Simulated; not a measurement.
Geometry relaxation, with input and output: C2HF2Si

The run: geometry relaxation of C2HF2Si, multiplicity 2. Method and program: PBE0/def2-SVP, UKS.

The geometry comes from this level: PBE0-D4/def2-TZVP.

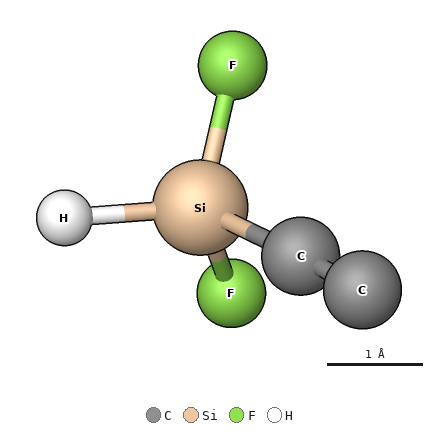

The input geometry (ball-and-stick view, seen at a tilt).

### Input file
```yaml
crystal:
  periodic: [false, false, false]
  atoms:
    - {symbol: C, position_ang: [0.858400, -2.085100, 1.052200]}
    - {symbol: C, position_ang: [0.445300, -1.082600, 0.512900]}
    - {symbol: Si, position_ang: [-0.183000, 0.459200, -0.201300]}
    - {symbol: F, position_ang: [-1.479900, 0.138200, -1.044000]}
    - {symbol: F, position_ang: [0.904100, 1.043400, -1.187100]}
    - {symbol: H, position_ang: [-0.502800, 1.463000, 0.821300]}
basis:
  gaussian: {orbitals: def2-SVP}
magnetization: {spin_polarized: true, initial_magnetization: 1}
relax: {}
hamiltonian: {xc: {name: PBE0}}
```

Command:
```bash
dft run run.yaml --threads 1 --pin off --max-ram 3480MiB --events-out events.jsonl --progress --plain --runs-dir runs
```

### Log
```
The last accepted step is kept in runs//last_step.txt (removed where the run ends without a failure and the disk answers)
Functional definition: PBE0
  name "PBE0"
  parameter a = 0.25
  parameter kappa = 0.804
  parameter beta = 0.06672455060314922
  exchange = (1 - a)*pbe_x(kappa = kappa, mu = beta*pi^2/3) + a*exact_x
  correlation = pbe_c(beta = beta)
823 factors; integrals over basis functions are off by at most 3.3e-4 eV
mean field evaluation 1: about -15375.5869 eV, gradient 3.4e1 eV
mean field evaluation 2: about -15372.9058 eV, gradient 4.4e1 eV
mean field evaluation 4: about -15380.2194 eV, gradient 3.0e0 eV
mean field evaluation 8: about -15380.3028 eV, gradient 2.0e-1 eV
mean field evaluation 16: about -15380.3054 eV, gradient 2.5e-3 eV
mean field evaluation 32: about -15380.2515 eV, gradient 2.9e0 eV
mean field -15380.30539130 eV, -565.2157979848 hartree, gradient 3.8e-5 eV, S^2 0.791995; 4 other end points of the search recorded, 0 dependent functions left out
the calculation of the forces begins
reference -15380.30541223 eV, -565.2157987542 hartree; 23, 22 occupied and 56, 57 virtual orbitals, 823 factors
relax step   1: F+E_penalty+E_count = -15380.30539130 eV  Δ(F+E_penalty+E_count) = +0.000e0 eV  max|allowed force component| = 1.102e0 eV/Å  Δτ_max = 0.0000 Å  (89 SCF iters, accepted)
these checks for a lower state are left out or cut short: starts, cluster_reference, orbital_swaps, neighbouring_geometries, increment
823 factors; integrals over basis functions are off by at most 3.3e-4 eV
mean field -15380.33410676 eV, -565.2168532584 hartree, gradient 2.5e-5 eV, S^2 0.795249; 0 other end points of the search recorded, 0 dependent functions left out
the calculation of the forces begins
reference -15380.33412767 eV, -565.2168540271 hartree; 23, 22 occupied and 56, 57 virtual orbitals, 823 factors
relax step   2: F+E_penalty+E_count = -15380.33410676 eV  Δ(F+E_penalty+E_count) = -2.872e-2 eV  max|allowed force component| = 6.770e-1 eV/Å  Δτ_max = 0.0149 Å  (44 SCF iters, accepted)
these checks for a lower state are left out or cut short: starts, cluster_reference, orbital_swaps, neighbouring_geometries, increment
823 factors; integrals over basis functions are off by at most 3.3e-4 eV
mean field -15380.34358279 eV, -565.2172014962 hartree, gradient 2.5e-5 eV, S^2 0.795364; 0 other end points of the search recorded, 0 dependent functions left out
the calculation of the forces begins
reference -15380.34360369 eV, -565.2172022642 hartree; 23, 22 occupied and 56, 57 virtual orbitals, 823 factors
relax step   3: F+E_penalty+E_count = -15380.34358279 eV  Δ(F+E_penalty+E_count) = -9.476e-3 eV  max|allowed force component| = 9.244e-2 eV/Å  Δτ_max = 0.0121 Å  (44 SCF iters, accepted)
these checks for a lower state are left out or cut short: starts, cluster_reference, orbital_swaps, neighbouring_geometries, increment
823 factors; integrals over basis functions are off by at most 3.3e-4 eV
mean field -15380.34372164 eV, -565.2172065987 hartree, gradient 1.9e-5 eV, S^2 0.795418; 0 other end points of the search recorded, 0 dependent functions left out
the calculation of the forces begins
reference -15380.34374255 eV, -565.2172073672 hartree; 23, 22 occupied and 56, 57 virtual orbitals, 823 factors
relax step   4: F+E_penalty+E_count = -15380.34372164 eV  Δ(F+E_penalty+E_count) = -1.388e-4 eV  max|allowed force component| = 1.466e-2 eV/Å  Δτ_max = 0.0041 Å  (34 SCF iters, accepted)
these checks for a lower state are left out or cut short: starts, cluster_reference, orbital_swaps, neighbouring_geometries, increment
823 factors; integrals over basis functions are off by at most 3.3e-4 eV
mean field evaluation 64: about -15380.3438 eV, gradient 2.3e-5 eV
mean field -15380.34377212 eV, -565.2172084539 hartree, gradient 2.3e-5 eV, S^2 0.795419; 0 other end points of the search recorded, 0 dependent functions left out
the calculation of the forces begins
reference -15380.34379302 eV, -565.2172092222 hartree; 23, 22 occupied and 56, 57 virtual orbitals, 823 factors
relax step   5: F+E_penalty+E_count = -15380.34377212 eV  Δ(F+E_penalty+E_count) = -5.048e-5 eV  max|allowed force component| = 4.829e-3 eV/Å  Δτ_max = 0.0037 Å  (34 SCF iters, accepted)
823 factors; integrals over basis functions are off by at most 3.3e-4 eV
mean field evaluation 96: about -15380.0996 eV, gradient 1.1e0 eV
```

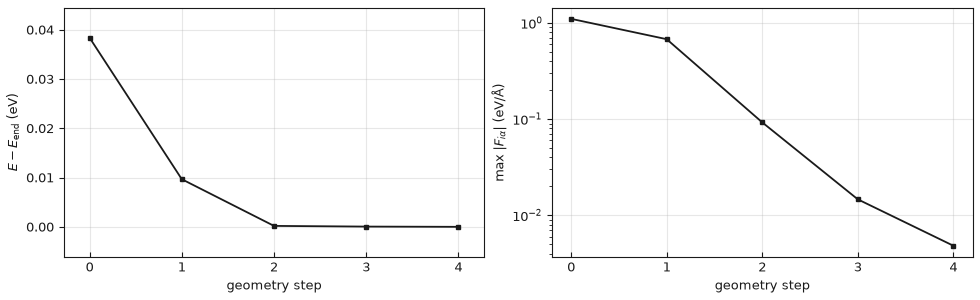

Progress of the relaxation, step by step (the first geometry is step 0 here and step 1 in the log).

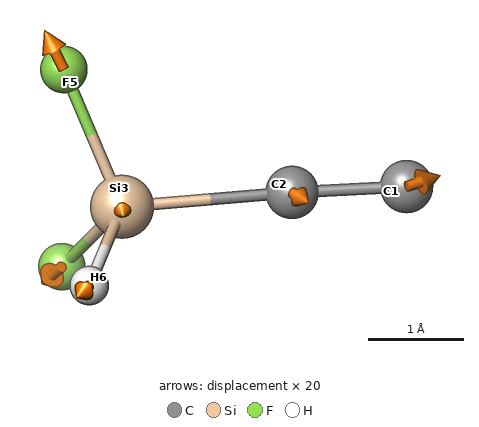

The starting structure with the displacements as orange arrows, magnified 20 times (ball-and-stick view, seen at a tilt). The two geometries are laid on each other by the best rigid fit. The largest moves after the best rigid fit, 0.024 Å, are those of F4 and F5. By element the largest moves are F 0.024 Å, C 0.021 Å, H 0.014 Å, Si 0.009 Å. Among the contacts that change: Si3–F4 1.580 → 1.607 Å, C1–C2 1.211 → 1.222 Å, C2–Si3 1.812 → 1.820 Å, Si3–H6 1.468 → 1.473 Å. The energy falls by 0.038 eV in 4 geometry steps. Largest force component: 1.1 eV/Å at the start, 0.0048 eV/Å at the end. (Atoms are counted from 1 in the order of the input.)

```
mean field -15380.34377212 eV, -565.2172084539 hartree, gradient 2.3e-5 eV, S^2 0.795419; 5 other end points of the search recorded, 0 dependent functions left out
the calculation of the forces begins
reference -15380.34379302 eV, -565.2172092222 hartree; 23, 22 occupied and 56, 57 virtual orbitals, 823 factors
Total energy: -15380.34379302 eV, -565.2172092222 hartree
Atom 0 at     0.865833    -2.104617     1.053051 Å, force    -0.000408     0.001045    -0.000106 eV/Å
Atom 1 at     0.446891    -1.084664     0.526135 Å, force     0.001620    -0.004551    -0.002046 eV/Å
Atom 2 at    -0.184045     0.463127    -0.193521 Å, force     0.000066    -0.000133     0.000588 eV/Å
Atom 3 at    -1.499422     0.134665    -1.057016 Å, force     0.000944    -0.000335     0.000493 eV/Å
Atom 4 at     0.919579     1.053212    -1.202255 Å, force    -0.000433    -0.000855     0.000595 eV/Å
Atom 5 at    -0.506735     1.474377     0.827605 Å, force    -0.001789     0.004829     0.000477 eV/Å
Dipole moment:     0.033665    -0.036791     0.327994 e Å
```

### Trajectory as extended XYZ (Å, eV, eV/Å), 5 frames, from step=1 to step=5
```
6
Properties=species:S:1:pos:R:3:forces:R:3 step=1 energy=-15380.30539
C     0.8584   -2.0851    1.0522    0.3924  -0.9546   0.4982
C     0.4453   -1.0826    0.5129   -0.3031   0.7384  -0.3787
Si   -0.1830    0.4592   -0.2013    0.0838  -0.0543   1.1016
F    -1.4799    0.1382   -1.0440   -0.9213  -0.2259  -0.6054
F     0.9041    1.0434   -1.1871    0.7725   0.4177  -0.7090
H    -0.5028    1.4630    0.8213   -0.0242   0.0787   0.0931
6
Properties=species:S:1:pos:R:3:forces:R:3 step=2 energy=-15380.33411
C     0.8634   -2.0973    1.0590   -0.0025   0.0045  -0.0124
C     0.4463   -1.0848    0.5162    0.0332  -0.0795   0.0485
Si   -0.1840    0.4618   -0.2013    0.0538  -0.0392   0.6770
F    -1.4906    0.1386   -1.0510   -0.4902  -0.1210  -0.3343
F     0.9110    1.0505   -1.1952    0.4103   0.2212  -0.3894
H    -0.5041    1.4673    0.8263   -0.0046   0.0140   0.0106
6
Properties=species:S:1:pos:R:3:forces:R:3 step=3 energy=-15380.34358
C     0.8650   -2.1014    1.0594   -0.0010   0.0012  -0.0090
C     0.4475   -1.0873    0.5200   -0.0061   0.0162  -0.0003
Si   -0.1842    0.4629   -0.1969    0.0138  -0.0224   0.0924
F    -1.5011    0.1359   -1.0564   -0.0245  -0.0028  -0.0323
F     0.9200    1.0553   -1.2017    0.0168   0.0129  -0.0349
H    -0.5053    1.4708    0.8295    0.0010  -0.0050  -0.0160
6
Properties=species:S:1:pos:R:3:forces:R:3 step=4 energy=-15380.34372
C     0.8657   -2.1037    1.0566    0.0005  -0.0019  -0.0030
C     0.4475   -1.0865    0.5240   -0.0006   0.0018   0.0020
Si   -0.1837    0.4623   -0.1933   -0.0039   0.0086  -0.0114
F    -1.4986    0.1370   -1.0585   -0.0104  -0.0097   0.0049
F     0.9173    1.0543   -1.2035    0.0147  -0.0002   0.0033
H    -0.5061    1.4728    0.8287   -0.0004   0.0014   0.0041
6
Properties=species:S:1:pos:R:3:forces:R:3 step=5 energy=-15380.34377
C     0.8658   -2.1046    1.0531   -0.0004   0.0010  -0.0001
C     0.4469   -1.0847    0.5261    0.0016  -0.0046  -0.0020
Si   -0.1840    0.4631   -0.1935    0.0001  -0.0001   0.0006
F    -1.4994    0.1347   -1.0570    0.0009  -0.0003   0.0005
F     0.9196    1.0532   -1.2023   -0.0004  -0.0009   0.0006
H    -0.5067    1.4744    0.8276   -0.0018   0.0048   0.0005
```

### Key numbers

- outcome: converged
- total energy: −565.217209 hartree
- basis functions: 79
- largest force: 0.005 eV/Å
- ⟨S²⟩: 0.795
- SCF solution under orbital rotations: stable
- dipole moment: 1.59 D
- hardware: 1 thread of Arm Neoverse V2, 24 GiB of memory available, shared host
- wall time: 26 s
- peak memory: 0.2 GiB
